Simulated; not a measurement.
## Single-point calculation of Be32Se31 (part 1 of 2)

System: Be32Se31 (defect cell, 63 atoms in the cell).
Method: DFT, HSE06, PAW, plane waves (unnamed code).

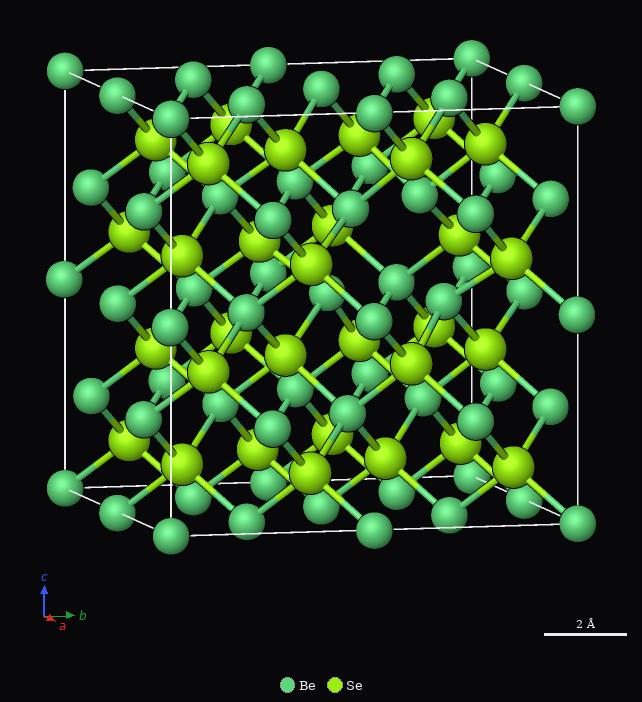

The structure as given in the input (ball-and-stick view of the cell of the calculation, seen slightly off an axis). Near neighbours in the crystal (not all of them lie inside the picture): Be has 4 Se at 2.21 to 2.25 Å; Be has 3 Se at 2.24 to 2.25 Å; Se has 4 Be at 2.21 to 2.25 Å.

**The input**
```yaml
crystal:
  lattice:
    - [10.257643, 0.000000, 0.000000]
    - [0.000000, 10.257643, 0.000000]
    - [0.000000, 0.000000, 10.257643]
  atoms:
    - { symbol: Be, position: [0.999984, 0.000249, 0.999788] }
    - { symbol: Be, position: [0.998211, 0.998576, 0.500346] }
    - { symbol: Be, position: [0.998202, 0.500626, 0.998299] }
    - { symbol: Be, position: [0.998973, 0.500042, 0.500030] }
    - { symbol: Be, position: [0.500343, 0.998565, 0.998004] }
    - { symbol: Be, position: [0.499986, 0.999534, 0.499661] }
    - { symbol: Be, position: [0.499845, 0.500141, 0.999000] }
    - { symbol: Be, position: [0.511174, 0.511589, 0.511253] }
    - { symbol: Be, position: [0.250079, 0.250213, 0.999929] }
    - { symbol: Be, position: [0.251705, 0.251826, 0.500286] }
    - { symbol: Be, position: [0.251441, 0.750080, 0.998202] }
    - { symbol: Be, position: [0.250523, 0.749802, 0.499699] }
    - { symbol: Be, position: [0.749709, 0.251723, 0.998220] }
    - { symbol: Be, position: [0.749481, 0.250974, 0.499892] }
    - { symbol: Be, position: [0.749496, 0.749840, 0.998833] }
    - { symbol: Be, position: [0.738517, 0.739004, 0.510943] }
    - { symbol: Be, position: [0.250222, 0.999916, 0.249705] }
    - { symbol: Be, position: [0.251804, 0.998066, 0.749419] }
    - { symbol: Be, position: [0.251791, 0.500622, 0.251526] }
    - { symbol: Be, position: [0.250862, 0.500089, 0.749248] }
    - { symbol: Be, position: [0.749838, 0.998284, 0.251322] }
    - { symbol: Be, position: [0.749780, 0.998928, 0.749438] }
    - { symbol: Be, position: [0.749667, 0.500035, 0.250631] }
    - { symbol: Be, position: [0.739400, 0.510521, 0.739230] }
    - { symbol: Be, position: [0.000180, 0.250133, 0.250087] }
    - { symbol: Be, position: [0.998390, 0.251732, 0.749853] }
    - { symbol: Be, position: [0.998099, 0.749886, 0.251910] }
    - { symbol: Be, position: [0.999050, 0.749641, 0.749662] }
    - { symbol: Be, position: [0.500409, 0.252012, 0.251777] }
    - { symbol: Be, position: [0.500042, 0.250880, 0.749495] }
    - { symbol: Be, position: [0.500177, 0.749591, 0.250736] }
    - { symbol: Be, position: [0.510734, 0.739171, 0.738819] }
    - { symbol: Se, position: [0.125343, 0.125376, 0.125213] }
    - { symbol: Se, position: [0.125319, 0.125436, 0.624810] }
    - { symbol: Se, position: [0.125322, 0.625092, 0.125310] }
    - { symbol: Se, position: [0.125246, 0.625271, 0.625000] }
    - { symbol: Se, position: [0.624744, 0.125476, 0.125290] }
    - { symbol: Se, position: [0.625194, 0.125290, 0.625065] }
    - { symbol: Se, position: [0.625251, 0.625211, 0.125094] }
    - { symbol: Se, position: [0.375721, 0.375834, 0.125320] }
    - { symbol: Se, position: [0.379652, 0.379615, 0.624755] }
    - { symbol: Se, position: [0.375802, 0.874864, 0.125060] }
    - { symbol: Se, position: [0.379297, 0.871153, 0.624670] }
    - { symbol: Se, position: [0.874977, 0.375622, 0.125190] }
    - { symbol: Se, position: [0.871080, 0.379292, 0.624882] }
    - { symbol: Se, position: [0.874782, 0.874839, 0.124994] }
    - { symbol: Se, position: [0.871216, 0.871130, 0.624715] }
    - { symbol: Se, position: [0.375571, 0.125546, 0.375486] }
    - { symbol: Se, position: [0.375599, 0.125384, 0.874611] }
    - { symbol: Se, position: [0.379401, 0.625088, 0.379429] }
    - { symbol: Se, position: [0.379169, 0.625232, 0.870870] }
    - { symbol: Se, position: [0.874761, 0.125410, 0.375567] }
    - { symbol: Se, position: [0.874682, 0.125261, 0.874667] }
    - { symbol: Se, position: [0.870875, 0.625116, 0.379338] }
    - { symbol: Se, position: [0.871122, 0.625037, 0.871063] }
    - { symbol: Se, position: [0.125363, 0.375945, 0.375599] }
    - { symbol: Se, position: [0.125283, 0.375994, 0.874726] }
    - { symbol: Se, position: [0.125205, 0.875141, 0.375562] }
    - { symbol: Se, position: [0.125158, 0.875000, 0.874633] }
    - { symbol: Se, position: [0.624817, 0.379767, 0.379458] }
    - { symbol: Se, position: [0.624963, 0.379375, 0.871034] }
    - { symbol: Se, position: [0.625053, 0.871227, 0.379171] }
    - { symbol: Se, position: [0.624811, 0.871349, 0.870959] }
  symmetry: { detect: false }
kpoints:
  mp_grid: { grid: [1, 1, 1], shift: [0.25, 0.25, 0.25] }
hamiltonian:
  xc: hse06
scf:
  occupations: { method: fermi_dirac, width: 0.01 }
output:
  forces: true
  eigenvalues: true
  populations: true
  eigenstates: { kpoints: [[0.25, 0.25, 0.25]], e_range: [-6.0, 6.0], localisation: true }
```

Command:
```bash
dft run in.yaml --threads 8 --pin off --max-ram 17100MiB --runs-dir r --events-out ev --progress --plain
```

**The program's output**
```
Pseudopotentials: kind: paw
Functional definition: HSE06
  parameter a = 0.25
  parameter omega = 0.11/bohr
  exchange = pbe_x - a*pbe_x_sr(omega) + a*exact_x_sr(omega)
  correlation = pbe_c
Crystal: 63 atoms, lattice volume = 1079.301 Å³
Basis set: ecut = 420 eV, 21079 PW (Γ), exchange–correlation on 144×144×144 points (8 copies of the dense FFT grid, shifted against one another)
Bands: 343, of which v1, the nominal top of the filled ones, is band 280 counted from 1 (279 counted from 0)
Symmetry: 1 space group operations
k-points: 1
Non-local potential: Be, projectors of the file, l = 0: 2, l = 1: 2, l = 2: 1
Non-local potential: Se, projectors of the file, l = 0: 2, l = 1: 2, l = 2: 3, l = 3: 1
PAW form: soft (Blöchl's): semilocal exchange-correlation on the pseudo side does not see the compensation charge
PAW frozen core: Be, regenerated for the run's functional, and the local potential with it (the file was generated under x = pbe(κ = 0.804, μ = 0.2195149727645171), c = pbe(β = 0.06672455060314922))
PAW frozen core: Se, regenerated for the run's functional, and the local potential with it (the file was generated under x = pbe(κ = 0.804, μ = 0.2195149727645171), c = pbe(β = 0.06672455060314922))
PAW one-centre angular grid: Be, 110 points (default); XC on 64 Gauss nodes
PAW one-centre angular grid: Se, 590 points (default); XC on 64 Gauss nodes
Initial density: superposition of atomic densities (neutral atoms: chi_scale 0, normalization atom), corrected by the library's trained network
Initial wavefunctions: pseudopotential atomic-orbital guess
Functional: x = pbe(κ = 0.804, μ = 0.2195149727645171), c = pbe(β = 0.06672455060314922), warm-up for x = pbe(κ = 0.804, μ = 0.2195149727645171) + 0.25 (exact − pbe) at short range (hse, ω = 0.20786987370883472 Å⁻¹), c = pbe(β = 0.06672455060314922); HSE06 as pw.x's `hse` composes it (authors' and Libxc's form: `xc: wpbeh`)
SCF iter   1: F=—  HF=-172556.069105 eV  |F-HF|=—  |Δ(HF+E_count)|=         —  Δρ=1.63e-3  dr2=4.37e-2  ethr=1.77e-3  ⟨swp⟩=14.0  Hψ=1602  notcnv=0
preconditioner: auto → none  [insulator: Δε(μ)=2.586 eV  Ē_g=10.441 eV  σ=0.010 eV  W_gap=1.00  n_scr=250 (ndim 8)  ℏωp=17.9 eV  f_vac=0.008  D(μ)=0.00/eV (n_scr^D=0)]
SCF iter   2: F=—  HF=-172556.064627 eV  |F-HF|=—  |Δ(HF+E_count)|=   4.48e-3  Δρ=6.95e-4  dr2=6.59e-3  ethr=7.80e-6  ⟨swp⟩=11.0  Hψ=1323  notcnv=0  defer=7
SCF iter   3: F=—  HF=-172556.065021 eV  |F-HF|=—  |Δ(HF+E_count)|=   3.94e-4  Δρ=3.53e-4  dr2=2.31e-3  ethr=1.18e-6  ⟨swp⟩=6.0  Hψ=937  notcnv=0  defer=7
SCF iter   4: F=-172556.065010 eV  HF=-172556.065145 eV  |F-HF|=1.35e-4  |Δ(HF+E_count)|=   1.23e-4  Δρ=1.39e-4  dr2=3.79e-4  ethr=4.13e-7  ⟨swp⟩=6.0  Hψ=924  notcnv=0  defer=7
SCF 1 stopped early in 4 iterations: F = -172556.065010 eV  dr2 = 3.79e-4
  greatest PAW one-centre occupation: 1.000 electrons in one spin orbital (limit 2), on the Se atom at site 61 (counted from 0), in its partial waves of l = 2
Initial density: handed on by an earlier stage of this run
Initial wavefunctions: those handed on with the density
Functional: x = pbe(κ = 0.804, μ = 0.2195149727645171) + 0.25 (exact − pbe) at short range (hse, ω = 0.20786987370883472 Å⁻¹), c = pbe(β = 0.06672455060314922); HSE06 as pw.x's `hse` composes it (authors' and Libxc's form: `xc: wpbeh`)
Exchange kernel: α = 0.2500, screened, ω = 0.2079 Å⁻¹, Wigner–Seitz truncation, v(0) = 917.9080 eV·Å³, q-mesh 1×1×1, nearest image of the exchange supercell L = 10.26 Å, pair-density grid 40×40×40, without the augmentation charges, whose exchange is taken in its separable form (sized by the pseudopotential files, 72×72×72 at the most)
Frozen-core exchange: fock
SCF iter   1: F=—  HF=-172611.832878 eV  |F-HF|=—  |Δ(HF+E_count)|=         —  Δρ=3.37e-3  dr2=1.25e-1  ethr=6.77e-7  ⟨swp⟩=13.0  Hψ=1662  notcnv=0
preconditioner: auto → none  [insulator: Δε(μ)=3.181 eV  Ē_g=11.946 eV  σ=0.010 eV  W_gap=1.00  n_scr=250 (ndim 8)  ℏωp=17.9 eV  f_vac=0.007  D(μ)=0.00/eV (n_scr^D=0)]
SCF iter   2: F=—  HF=-172611.666384 eV  |F-HF|=—  |Δ(HF+E_count)|=   1.66e-1  Δρ=1.91e-3  dr2=2.92e-2  ethr=6.77e-7  ⟨swp⟩=4.0  Hψ=1318  notcnv=0
SCF iter   3: F=—  HF=-172611.661819 eV  |F-HF|=—  |Δ(HF+E_count)|=   4.56e-3  Δρ=7.29e-4  dr2=9.40e-3  ethr=6.77e-7  ⟨swp⟩=4.0  Hψ=873  notcnv=0
SCF iter   4: F=—  HF=-172611.765837 eV  |F-HF|=—  |Δ(HF+E_count)|=   1.04e-1  Δρ=5.13e-4  dr2=6.59e-3  ethr=6.77e-7  ⟨swp⟩=5.0  Hψ=1337  notcnv=0
SCF iter   5: F=—  HF=-172611.764832 eV  |F-HF|=—  |Δ(HF+E_count)|=   1.00e-3  Δρ=2.02e-4  dr2=4.36e-3  ethr=6.77e-7  ⟨swp⟩=4.0  Hψ=1008  notcnv=0
iter 6 solved again at ethr=2.99e-8 eV; its pass at ethr=6.77e-7 eV (dr2=1.67e-4 eV) is discarded
SCF iter   6: F=—  HF=-172611.763842 eV  |F-HF|=—  |Δ(HF+E_count)|=   9.90e-4  Δρ=5.95e-5  dr2=1.64e-4  ethr=2.99e-8  ⟨swp⟩=3.0  Hψ=1576  notcnv=0
eigensolver tolerance schedule: the retry pair's looser diagonalisation over-reported the residual by 0.30 of it (diagonalisation noise at 0.32 of the residual, at the tolerance the schedule requests for it); recorded, not acted on — ethr = c·dr2/N_el stays at c = 1.0e-1
SCF iter   7: F=—  HF=-172611.763821 eV  |F-HF|=—  |Δ(HF+E_count)|=   2.11e-5  Δρ=1.51e-5  dr2=1.09e-4  ethr=2.30e-8  ⟨swp⟩=6.0  Hψ=714  notcnv=0
SCF iter   8: F=—  HF=-172611.764972 eV  |F-HF|=—  |Δ(HF+E_count)|=   1.15e-3  Δρ=4.54e-5  dr2=5.27e-5  ethr=2.05e-9  ⟨swp⟩=5.0  Hψ=1332  notcnv=0
SCF iter   9: F=-172611.764970 eV  HF=-172611.764959 eV  |F-HF|=1.07e-5  |Δ(HF+E_count)|=   1.29e-5  Δρ=5.44e-6  dr2=1.52e-6  ethr=2.05e-9  ⟨swp⟩=4.0  Hψ=749  notcnv=0
SCF 2 stopped early in 9 iterations: F = -172611.764970 eV  dr2 = 1.52e-6
  Residual-converged pass: ⟨swp⟩=4.0  Hψ=906  notcnv=0  max |occ|·‖R‖ = 5.3e-6 eV (tolerance 6.7e-6 eV)  dr2=1.46e-6  dr2_onsite=7.34e-8  max |Δocc| = 0.0e0
hybrid outer 1: dexx = +1.123e-1 eV, tail = 4.44e-4 eV
SCF iter   1: F=—  HF=-172611.767965 eV  |F-HF|=—  |Δ(HF+E_count)|=         —  Δρ=4.34e-5  dr2=8.55e-6  ethr=3.97e-7  ⟨swp⟩=15.0  Hψ=847  notcnv=0
preconditioner: auto → none  [insulator: Δε(μ)=3.212 eV  Ē_g=11.934 eV  σ=0.010 eV  W_gap=1.00  n_scr=250 (ndim 8)  ℏωp=17.9 eV  f_vac=0.008  D(μ)=0.00/eV (n_scr^D=0)]
SCF iter   2: F=—  HF=-172611.767978 eV  |F-HF|=—  |Δ(HF+E_count)|=   1.33e-5  Δρ=1.66e-5  dr2=1.95e-6  ethr=1.40e-9  ⟨swp⟩=5.0  Hψ=1156  notcnv=0  defer=1
SCF iter   3: F=—  HF=-172611.767978 eV  |F-HF|=—  |Δ(HF+E_count)|=   6.25e-7  Δρ=6.66e-6  dr2=1.89e-7  ethr=3.00e-10  ⟨swp⟩=3.0  Hψ=888  notcnv=0
SCF iter   4: F=—  HF=-172611.767978 eV  |F-HF|=—  |Δ(HF+E_count)|=   7.61e-7  Δρ=1.95e-6  dr2=2.94e-7  ethr=2.65e-11  ⟨swp⟩=5.0  Hψ=1054  notcnv=0  defer=9
SCF iter   5: F=—  HF=-172611.767978 eV  |F-HF|=—  |Δ(HF+E_count)|=   5.54e-8  Δρ=2.31e-6  dr2=5.66e-7  ethr=2.65e-11  ⟨swp⟩=5.0  Hψ=847  notcnv=0  defer=1
SCF iter   6: F=—  HF=-172611.767978 eV  |F-HF|=—  |Δ(HF+E_count)|=   1.16e-7  Δρ=1.06e-6  dr2=1.09e-7  ethr=2.65e-11  ⟨swp⟩=5.0  Hψ=689  notcnv=0  defer=1
SCF iter   7: F=-172611.767978 eV  HF=-172611.767978 eV  |F-HF|=3.06e-9  |Δ(HF+E_count)|=   1.99e-8  Δρ=1.89e-7  dr2=3.77e-9  ethr=1.91e-11  ⟨swp⟩=4.0  Hψ=699  notcnv=0  defer=1
SCF 3 converged in 7 iterations: F = -172611.767978 eV  dr2 = 3.77e-9
  Residual-converged pass: ⟨swp⟩=3.0  Hψ=772  notcnv=0  max |occ|·‖R‖ = 1.8e-6 eV (tolerance 2.5e-6 eV)  dr2=2.69e-9  dr2_onsite=1.34e-10  max |Δocc| = 0.0e0
```

Time and hardware: a run of the HSE06 single point behind this (63 atoms in its input) needed 20 s on one NVIDIA GB200 GPU, with 8 threads of Arm Neoverse V2. The host was shared with other jobs. The unnamed code was a development build.
